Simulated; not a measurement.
**Molecular dynamics, with input and output: C4H16N2Si2 (part 1 of 4)**

System: C4H16N2Si2.
Method: RKS PBE-D4/STO-3G.

It belongs to a series of runs on one base structure; here: dynamics from the last frame of an earlier run. Figures and captions count atoms from 1; the log counts them from 0 in places.

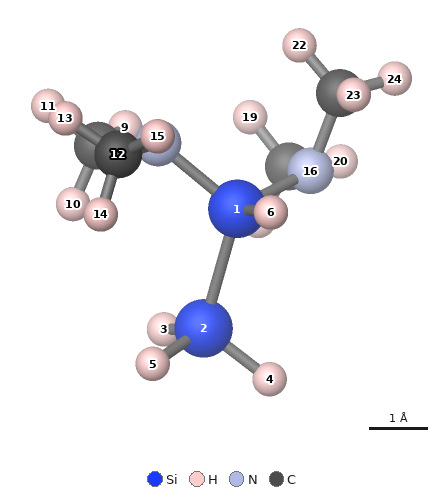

Figure 1. The input geometry (ball-and-stick view, seen at a tilt; atoms are numbered from 1 in the order of the input).

### Input
```yaml
crystal:
  periodic: [false, false, false]
  atoms:
    - { symbol: Si, position_ang: [0.007872, -0.023349, -0.029535] }
    - { symbol: Si, position_ang: [-0.130227, 0.20266, 2.239634] }
    - { symbol: H, position_ang: [-1.470652, 0.102346, 2.771035] }
    - { symbol: H, position_ang: [0.682219, -0.78157, 2.943161] }
    - { symbol: H, position_ang: [0.383313, 1.508094, 2.624964] }
    - { symbol: H, position_ang: [1.381464, 0.210584, -0.494553] }
    - { symbol: "N", position_ang: [-0.972762, 1.169169, -0.958968] }
    - { symbol: C, position_ang: [-2.37159, 1.454016, -0.400744] }
    - { symbol: H, position_ang: [-2.989672, 0.51421, -0.449304] }
    - { symbol: H, position_ang: [-2.351746, 1.799013, 0.658438] }
    - { symbol: H, position_ang: [-2.890946, 2.262898, -0.997159] }
    - { symbol: C, position_ang: [-0.220976, 2.485486, -1.117439] }
    - { symbol: H, position_ang: [-0.881224, 3.250338, -1.585569] }
    - { symbol: H, position_ang: [0.152207, 2.91623, -0.163043] }
    - { symbol: H, position_ang: [0.634112, 2.310456, -1.765358] }
    - { symbol: "N", position_ang: [-0.382787, -1.703371, -0.484197] }
    - { symbol: C, position_ang: [-1.760334, -2.187212, -0.015929] }
    - { symbol: H, position_ang: [-1.907851, -1.823748, 1.033833] }
    - { symbol: H, position_ang: [-2.597525, -1.796102, -0.642148] }
    - { symbol: H, position_ang: [-1.808501, -3.28772, -0.020782] }
    - { symbol: C, position_ang: [-0.304068, -2.013203, -1.944786] }
    - { symbol: H, position_ang: [-1.078945, -1.54865, -2.570216] }
    - { symbol: H, position_ang: [0.676189, -1.631876, -2.308145] }
    - { symbol: H, position_ang: [-0.322865, -3.125996, -2.138667] }
basis:
  gaussian: { orbitals: STO-3G }
hamiltonian:
  xc: pbe
  dispersion: d4
md:
  timestep: 0.5
  n_steps: 54
  ensemble: nvt_langevin
  temperature: 700.0
  initial_velocities: maxwell_boltzmann
  seed: 266623
  friction: 0.05
```

Run as:
```bash
dft run input.yaml --threads 1 --pin off --max-ram 2048MiB --backend cpu --events-out ev --progress --plain --runs-dir out
```

### What the program printed
```
Engine: dft, x86_64-unknown-linux-gnu
Functional definition: PBE
  parameter kappa = 0.804
  parameter beta = 0.06672455060314922
  exchange = pbe_x(kappa = kappa, mu = beta*pi^2/3)
  correlation = pbe_c(beta = beta)
938 factors; integrals over basis functions are off by at most 1.4e-5 eV
mean field evaluation 1: about -22850.3505 eV, gradient 3.0e1 eV
mean field evaluation 2: about -22846.5733 eV, gradient 4.7e1 eV
mean field evaluation 4: about -22853.3049 eV, gradient 2.1e0 eV
mean field evaluation 8: about -22853.0820 eV, gradient 5.1e-2 eV
mean field evaluation 16: about -22853.0820 eV, gradient 8.4e-6 eV
mean field -22853.08201638 eV, -839.8352737265 hartree, gradient 8.4e-6 eV, S^2 0.000000; 0 other end points of the search recorded, 0 dependent functions left out
the calculation of the forces begins
reference -22853.08205036 eV, -839.8352749752 hartree; 41, 41 occupied and 23, 23 virtual orbitals, 938 factors
md step     0: t =     0.00 fs  T =   670.8 K  F+E_penalty+E_count = -22853.75212479 eV  E_kin = 2.081086 eV  (25 SCF iters)
these checks for a lower state are left out or cut short: starts, cluster_reference, orbital_swaps, neighbouring_geometries, increment
938 factors; integrals over basis functions are off by at most 1.4e-5 eV
mean field -22853.00516985 eV, -839.8324496686 hartree, gradient 1.0e-5 eV, S^2 0.000000; 0 other end points of the search recorded, 0 dependent functions left out
[... from here on the field's lines of each further geometry are left out, up to the last ...]
md step     1: t =     0.50 fs  T =   609.2 K  F+E_penalty+E_count = -22853.67484259 eV  E_kin = 1.890031 eV  (26 SCF iters, 3 dispersion substeps)
md step     2: t =     1.00 fs  T =   543.9 K  F+E_penalty+E_count = -22853.54694560 eV  E_kin = 1.687297 eV  (27 SCF iters, 3 dispersion substeps)
md step     3: t =     1.50 fs  T =   494.8 K  F+E_penalty+E_count = -22853.40229977 eV  E_kin = 1.535043 eV  (26 SCF iters, 3 dispersion substeps)
md step     4: t =     2.00 fs  T =   473.8 K  F+E_penalty+E_count = -22853.25525068 eV  E_kin = 1.469886 eV  (27 SCF iters, 3 dispersion substeps)
md step     5: t =     2.50 fs  T =   459.2 K  F+E_penalty+E_count = -22853.11400029 eV  E_kin = 1.424630 eV  (26 SCF iters, 3 dispersion substeps)
md step     6: t =     3.00 fs  T =   430.2 K  F+E_penalty+E_count = -22852.98267171 eV  E_kin = 1.334687 eV  (25 SCF iters, 3 dispersion substeps)
md step     7: t =     3.50 fs  T =   407.3 K  F+E_penalty+E_count = -22852.87450236 eV  E_kin = 1.263600 eV  (25 SCF iters, 3 dispersion substeps)
md step     8: t =     4.00 fs  T =   393.2 K  F+E_penalty+E_count = -22852.83336079 eV  E_kin = 1.219926 eV  (25 SCF iters, 3 dispersion substeps)
md step     9: t =     4.50 fs  T =   428.2 K  F+E_penalty+E_count = -22852.87967237 eV  E_kin = 1.328382 eV  (27 SCF iters, 3 dispersion substeps)
md step    10: t =     5.00 fs  T =   407.2 K  F+E_penalty+E_count = -22852.97006986 eV  E_kin = 1.263312 eV  (26 SCF iters, 3 dispersion substeps)
md step    11: t =     5.50 fs  T =   432.1 K  F+E_penalty+E_count = -22853.03863296 eV  E_kin = 1.340450 eV  (27 SCF iters, 3 dispersion substeps)
md step    12: t =     6.00 fs  T =   517.2 K  F+E_penalty+E_count = -22853.05725864 eV  E_kin = 1.604371 eV  (27 SCF iters, 3 dispersion substeps)
md step    13: t =     6.50 fs  T =   509.6 K  F+E_penalty+E_count = -22853.02798878 eV  E_kin = 1.580853 eV  (26 SCF iters, 3 dispersion substeps)
md step    14: t =     7.00 fs  T =   523.7 K  F+E_penalty+E_count = -22852.96514571 eV  E_kin = 1.624536 eV  (27 SCF iters, 3 dispersion substeps)
md step    15: t =     7.50 fs  T =   554.7 K  F+E_penalty+E_count = -22852.88534570 eV  E_kin = 1.720884 eV  (25 SCF iters, 3 dispersion substeps)
md step    16: t =     8.00 fs  T =   513.9 K  F+E_penalty+E_count = -22852.80430744 eV  E_kin = 1.594145 eV  (25 SCF iters, 3 dispersion substeps)
md step    17: t =     8.50 fs  T =   506.9 K  F+E_penalty+E_count = -22852.75136599 eV  E_kin = 1.572586 eV  (26 SCF iters, 3 dispersion substeps)
md step    18: t =     9.00 fs  T =   502.6 K  F+E_penalty+E_count = -22852.73968317 eV  E_kin = 1.559310 eV  (28 SCF iters, 3 dispersion substeps)
md step    19: t =     9.50 fs  T =   465.8 K  F+E_penalty+E_count = -22852.74955968 eV  E_kin = 1.445067 eV  (25 SCF iters, 3 dispersion substeps)
md step    20: t =    10.00 fs  T =   469.6 K  F+E_penalty+E_count = -22852.77564659 eV  E_kin = 1.456961 eV  (28 SCF iters, 3 dispersion substeps)
md step    21: t =    10.50 fs  T =   468.7 K  F+E_penalty+E_count = -22852.80002733 eV  E_kin = 1.453991 eV  (28 SCF iters, 3 dispersion substeps)
md step    22: t =    11.00 fs  T =   519.9 K  F+E_penalty+E_count = -22852.81974198 eV  E_kin = 1.612799 eV  (27 SCF iters, 3 dispersion substeps)
md step    23: t =    11.50 fs  T =   493.1 K  F+E_penalty+E_count = -22852.82832448 eV  E_kin = 1.529635 eV  (28 SCF iters, 3 dispersion substeps)
md step    24: t =    12.00 fs  T =   514.8 K  F+E_penalty+E_count = -22852.80755302 eV  E_kin = 1.597050 eV  (28 SCF iters, 3 dispersion substeps)
md step    25: t =    12.50 fs  T =   548.0 K  F+E_penalty+E_count = -22852.75602882 eV  E_kin = 1.700120 eV  (27 SCF iters, 3 dispersion substeps)
md step    26: t =    13.00 fs  T =   497.4 K  F+E_penalty+E_count = -22852.69014760 eV  E_kin = 1.543198 eV  (27 SCF iters, 3 dispersion substeps)
md step    27: t =    13.50 fs  T =   481.7 K  F+E_penalty+E_count = -22852.62295703 eV  E_kin = 1.494451 eV  (27 SCF iters, 3 dispersion substeps)
md step    28: t =    14.00 fs  T =   421.8 K  F+E_penalty+E_count = -22852.56018498 eV  E_kin = 1.308430 eV  (26 SCF iters, 3 dispersion substeps)
md step    29: t =    14.50 fs  T =   445.6 K  F+E_penalty+E_count = -22852.49873176 eV  E_kin = 1.382338 eV  (27 SCF iters, 3 dispersion substeps)
md step    30: t =    15.00 fs  T =   388.0 K  F+E_penalty+E_count = -22852.44126828 eV  E_kin = 1.203580 eV  (27 SCF iters, 3 dispersion substeps)
md step    31: t =    15.50 fs  T =   412.8 K  F+E_penalty+E_count = -22852.39959510 eV  E_kin = 1.280672 eV  (28 SCF iters, 3 dispersion substeps)
md step    32: t =    16.00 fs  T =   444.4 K  F+E_penalty+E_count = -22852.38487634 eV  E_kin = 1.378485 eV  (28 SCF iters, 3 dispersion substeps)
md step    33: t =    16.50 fs  T =   428.0 K  F+E_penalty+E_count = -22852.38293161 eV  E_kin = 1.327838 eV  (27 SCF iters, 3 dispersion substeps)
md step    34: t =    17.00 fs  T =   401.2 K  F+E_penalty+E_count = -22852.40427503 eV  E_kin = 1.244733 eV  (27 SCF iters, 3 dispersion substeps)
md step    35: t =    17.50 fs  T =   409.4 K  F+E_penalty+E_count = -22852.46523440 eV  E_kin = 1.269999 eV  (27 SCF iters, 3 dispersion substeps)
md step    36: t =    18.00 fs  T =   441.6 K  F+E_penalty+E_count = -22852.53951915 eV  E_kin = 1.370099 eV  (27 SCF iters, 3 dispersion substeps)
md step    37: t =    18.50 fs  T =   512.0 K  F+E_penalty+E_count = -22852.60974356 eV  E_kin = 1.588378 eV  (27 SCF iters, 3 dispersion substeps)
md step    38: t =    19.00 fs  T =   542.0 K  F+E_penalty+E_count = -22852.66340850 eV  E_kin = 1.681395 eV  (26 SCF iters, 3 dispersion substeps)
md step    39: t =    19.50 fs  T =   580.9 K  F+E_penalty+E_count = -22852.70860699 eV  E_kin = 1.802176 eV  (28 SCF iters, 3 dispersion substeps)
md step    40: t =    20.00 fs  T =   620.6 K  F+E_penalty+E_count = -22852.72617174 eV  E_kin = 1.925389 eV  (28 SCF iters, 3 dispersion substeps)
md step    41: t =    20.50 fs  T =   630.8 K  F+E_penalty+E_count = -22852.71071716 eV  E_kin = 1.956944 eV  (27 SCF iters, 3 dispersion substeps)
md step    42: t =    21.00 fs  T =   642.3 K  F+E_penalty+E_count = -22852.68338725 eV  E_kin = 1.992626 eV  (26 SCF iters, 3 dispersion substeps)
md step    43: t =    21.50 fs  T =   672.7 K  F+E_penalty+E_count = -22852.64717509 eV  E_kin = 2.086773 eV  (28 SCF iters, 3 dispersion substeps)
md step    44: t =    22.00 fs  T =   721.9 K  F+E_penalty+E_count = -22852.59510872 eV  E_kin = 2.239648 eV  (28 SCF iters, 3 dispersion substeps)
md step    45: t =    22.50 fs  T =   716.1 K  F+E_penalty+E_count = -22852.50752580 eV  E_kin = 2.221539 eV  (28 SCF iters, 3 dispersion substeps)
md step    46: t =    23.00 fs  T =   665.9 K  F+E_penalty+E_count = -22852.37669491 eV  E_kin = 2.065892 eV  (28 SCF iters, 3 dispersion substeps)
md step    47: t =    23.50 fs  T =   631.7 K  F+E_penalty+E_count = -22852.22011769 eV  E_kin = 1.959700 eV  (27 SCF iters, 3 dispersion substeps)
md step    48: t =    24.00 fs  T =   592.0 K  F+E_penalty+E_count = -22852.06704508 eV  E_kin = 1.836628 eV  (27 SCF iters, 3 dispersion substeps)
md step    49: t =    24.50 fs  T =   560.1 K  F+E_penalty+E_count = -22851.93485503 eV  E_kin = 1.737581 eV  (28 SCF iters, 3 dispersion substeps)
md step    50: t =    25.00 fs  T =   504.1 K  F+E_penalty+E_count = -22851.82129641 eV  E_kin = 1.563895 eV  (28 SCF iters, 3 dispersion substeps)
md step    51: t =    25.50 fs  T =   527.3 K  F+E_penalty+E_count = -22851.72988543 eV  E_kin = 1.635931 eV  (27 SCF iters, 3 dispersion substeps)
md step    52: t =    26.00 fs  T =   545.3 K  F+E_penalty+E_count = -22851.64498764 eV  E_kin = 1.691506 eV  (26 SCF iters, 3 dispersion substeps)
md step    53: t =    26.50 fs  T =   481.7 K  F+E_penalty+E_count = -22851.57511285 eV  E_kin = 1.494338 eV  (28 SCF iters, 3 dispersion substeps)
the calculation of the forces begins
reference -22850.86827822 eV, -839.7539203498 hartree; 41, 41 occupied and 23, 23 virtual orbitals, 939 factors
939 factors; integrals over basis functions are off by at most 3.0e-5 eV
mean field evaluation 448: about -22850.8682 eV, gradient 2.4e-5 eV
mean field -22850.86824451 eV, -839.7539191108 hartree, gradient 1.6e-5 eV, S^2 0.000000; 1 other end points of the search recorded, 0 dependent functions left out
the calculation of the forces begins
reference -22850.86827822 eV, -839.7539203498 hartree; 41, 41 occupied and 23, 23 virtual orbitals, 939 factors
md step    54: t =    27.00 fs  T =   435.4 K  F+E_penalty+E_count = -22851.55955238 eV  E_kin = 1.350766 eV  (25 SCF iters, 3 dispersion substeps)
```

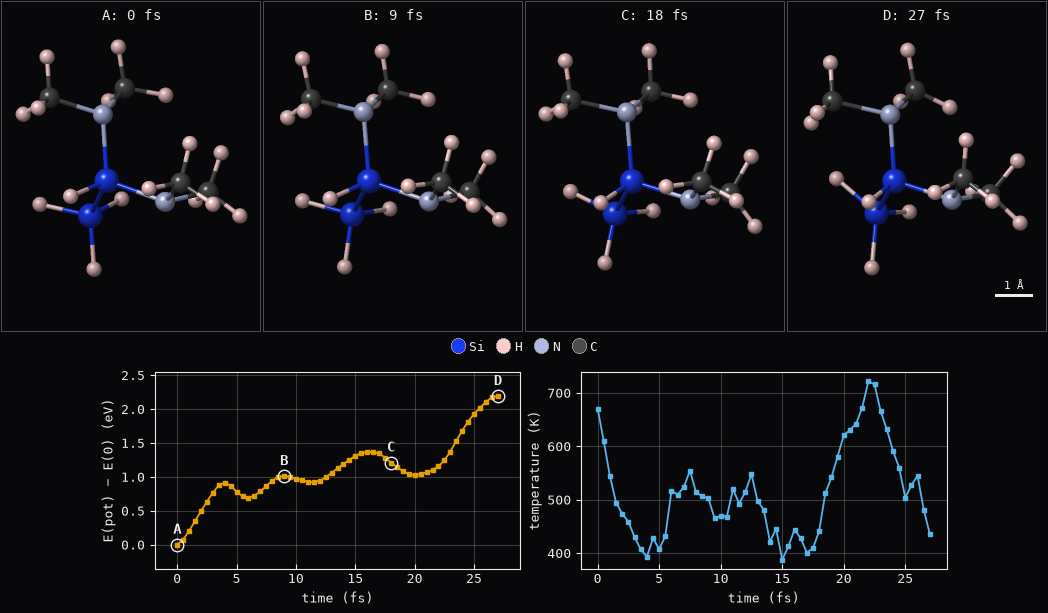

Figure 2. Frames of the molecular dynamics (ball-and-stick, seen at a tilt) above the curves, on which the letters mark them. The trajectory kept here has 55 frames over 27 fs. The temperature starts at 671 K, ranges from 388 to 722 K and averages 531 K over the second half. The potential energy ends 2.193 eV above its first value. After an unweighted best fit of the last frame on the first, the root-mean-square displacement is 0.28 Å, and H5 has moved furthest (0.78 Å).

```
Total energy: -22851.55958610 eV, -839.7793254457 hartree
Atom 0 at     0.017400    -0.056599    -0.076277 Å, force     0.994794     0.574333     0.032422 eV/Å
Atom 1 at    -0.131669     0.194612     2.160349 Å, force     0.919935     0.109113     0.347606 eV/Å
Atom 2 at    -1.282584    -0.169539     2.949906 Å, force    -0.535134    -0.340366    -0.276352 eV/Å
Atom 3 at     0.953228    -0.750143     2.669634 Å, force    -0.612178     1.611678    -0.036629 eV/Å
Atom 4 at    -0.163257     1.695561     2.290263 Å, force     0.880881    -1.069898     0.459484 eV/Å
Atom 5 at     1.361581    -0.193053    -0.655165 Å, force     0.077992     0.962575     0.405997 eV/Å
Atom 6 at    -0.884276     1.179016    -1.042009 Å, force    -0.947848     2.101095     0.381488 eV/Å
Atom 7 at    -2.349575     1.418562    -0.356566 Å, force     3.993703     2.768253     0.059794 eV/Å
Atom 8 at    -2.728513     0.447863    -0.278538 Å, force    -2.060170    -2.309771    -1.063042 eV/Å
Atom 9 at    -2.397613     1.743199     0.701201 Å, force     0.989018     0.291023     0.614237 eV/Å
Atom 10 at    -2.851563     2.279748    -0.849995 Å, force    -0.468437    -1.043291    -0.825520 eV/Å
Atom 11 at    -0.011646     2.531986    -1.006114 Å, force     0.127231    -2.759299     2.358973 eV/Å
Atom 12 at    -0.689251     3.305706    -1.307369 Å, force    -0.465912     1.373373    -0.858786 eV/Å
Atom 13 at     0.320448     2.751915     0.078229 Å, force    -0.263435     0.060506    -1.308980 eV/Å
Atom 14 at     0.921562     2.396086    -1.632886 Å, force    -0.987125     0.238863     0.194417 eV/Å
Atom 15 at    -0.480106    -1.631618    -0.539857 Å, force    -0.281266    -0.327124    -1.379674 eV/Å
Atom 16 at    -1.738680    -2.055828     0.049381 Å, force    -3.738652    -1.728778    -0.877742 eV/Å
Atom 17 at    -1.953128    -1.424865     0.954959 Å, force     0.147990    -1.058597    -0.067711 eV/Å
Atom 18 at    -2.721588    -2.020455    -0.590536 Å, force     1.507120     1.028373     0.364694 eV/Å
Atom 19 at    -1.783497    -3.176867     0.203167 Å, force     0.666815     0.537606     0.970610 eV/Å
Atom 20 at    -0.362690    -1.794953    -2.032226 Å, force     3.617321    -2.436498     1.048607 eV/Å
Atom 21 at    -0.929627    -1.214758    -2.724516 Å, force    -1.672082     0.927562    -0.819033 eV/Å
Atom 22 at     0.714483    -1.650705    -2.329247 Å, force    -0.333119     1.080515     0.531663 eV/Å
Atom 23 at    -0.325053    -2.871066    -2.260699 Å, force    -1.557442    -0.591246    -0.256522 eV/Å
Dipole moment:    -0.016756     0.234306     0.183494 e Å
```

### Trajectory as extended XYZ (Å, eV, eV/Å), 33 of the 55 frames kept, from step=0 to step=54
```
24
Properties=species:S:1:pos:R:3:forces:R:3 step=0 time_fs=0.0 energy=-22853.75212 temperature=670.8
Si    0.0079   -0.0233   -0.0295    0.2044   0.0631   0.0953
Si   -0.1302    0.2027    2.2396    0.3376  -0.0647  -0.0564
H    -1.4707    0.1023    2.7710   -0.2650  -0.0202   0.0183
H     0.6822   -0.7816    2.9432   -0.0183  -0.0173  -0.0909
H     0.3833    1.5081    2.6250   -0.0221   0.0507  -0.0310
H     1.3815    0.2106   -0.4946   -0.2445  -0.0694   0.0257
N    -0.9728    1.1692   -0.9590   -0.6816   0.7458  -0.2915
C    -2.3716    1.4540   -0.4007    0.2073  -0.1658  -0.3713
H    -2.9897    0.5142   -0.4493    0.3223   0.4965   0.0035
H    -2.3517    1.7990    0.6584   -0.1172   0.0490   0.1984
H    -2.8909    2.2629   -0.9972    0.4569  -0.6297   0.2186
C    -0.2210    2.4855   -1.1174   -1.0130  -0.1845   0.4680
H    -0.8812    3.2503   -1.5856    0.0704  -0.1943  -0.0256
H     0.1522    2.9162   -0.1630    0.0546   0.1717   0.2126
H     0.6341    2.3105   -1.7654    0.7573  -0.0714  -0.5443
N    -0.3828   -1.7034   -0.4842   -1.2478  -0.8393   0.3347
C    -1.7603   -2.1872   -0.0159    0.6801   1.0750   0.6290
H    -1.9079   -1.8237    1.0338   -0.0981  -0.2861  -0.3555
H    -2.5975   -1.7961   -0.6421   -0.0283  -0.0443  -0.0051
H    -1.8085   -3.2877   -0.0208    0.0545  -0.3751  -0.0711
C    -0.3041   -2.0132   -1.9448    1.3833  -0.4624  -0.2670
H    -1.0789   -1.5486   -2.5702   -0.6419   0.2886  -0.2825
H     0.6762   -1.6319   -2.3081   -0.0577  -0.1104  -0.1212
H    -0.3229   -3.1260   -2.1387   -0.0931   0.5944   0.3091
```

Cost: the PBE-D4/STO-3G dynamics run behind this (24 atoms in its input) took 15 min (wall time) on one thread of Intel Xeon at 2.5 GHz (Skylake/Cascade Lake), with a peak memory of 0.15 GiB. The host was shared with other jobs. The program was a development build.
